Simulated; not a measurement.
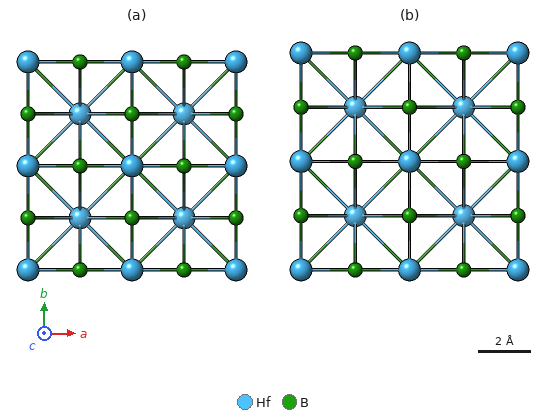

The structure of crystalline Hf₂B₃ (a generated structure, set up in Pm-3m) (coarse preliminary run) before (left) and after (right) a relaxation, at one scale.

The picture is a ball-and-stick view of the cell of the calculation, repeated 2 × 2 × 1 with one cell outlined, seen along the c axis.

All numbers below come from DFT PBE, scalar-relativistic, plane waves, PAW.

Input file:
```yaml
crystal:
  lattice:
    - [4.00255891, 0.0, 0.0]
    - [0.0, 4.00255891, 0.0]
    - [0.0, 0.0, 4.00255891]
  atoms:
    - { symbol: Hf, position: [0.0, 0.0, 0.0] }
    - { symbol: Hf, position: [0.5, 0.5, 0.5] }
    - { symbol: B, position: [0.5, 0.0, 0.0] }
    - { symbol: B, position: [0.0, 0.5, 0.0] }
    - { symbol: B, position: [0.0, 0.0, 0.5] }
basis:
  ecutwfc: 420
kpoints:
  mp_grid: { grid: [4, 4, 4] }
hamiltonian:
  xc: pbe
scf:
  occupations: { method: gaussian, width: 0.1 }
  lower_state_search: "off"
output:
  forces: true
  stress: true
  eigenvalues: true
relax:
  adjacent_minimum: "off"
  f_tol: 0.04
  max_steps: 70
  cell: { stress_tol: 0.4 }
```

Launched with:
```bash
dft run input.yaml --threads 1 --pin off --max-ram 2048MiB --backend cpu --events-out ev --progress --plain --runs-dir out
```

**Summarise the run.**

No atom moves by more than 0.005 Å relative to the cell. Cell: a = b = c 4.003 → 4.175 Å (+4.3 %). Volume +13.5 %. Some distances before and after: Hf1–Hf2 3.466 → 3.615 Å, Hf2–B3 2.830 → 2.952 Å, Hf1–B3 2.001 → 2.087 Å. The space group stays Pm-3m (No. 221). The energy falls by 93.8 meV per atom in 2 accepted moves (3 points after the start). All forces vanish by symmetry, so only the cell relaxes. Pressure: 18.36 GPa at the start and 0.39 GPa at the end. At 1 point the geometry stayed and the basis and grid were re-selected for the new cell (energy shift of 2.2 meV per atom at most each time). The run took 6.6 s on 1 thread of Intel(R) Xeon(R) Platinum 8375C CPU @ 2.90GHz (Ice Lake) (shared host), peak memory 0.41 GiB.

Limits of the set-up: the k-point mesh may be coarse for a cell with partly filled bands.
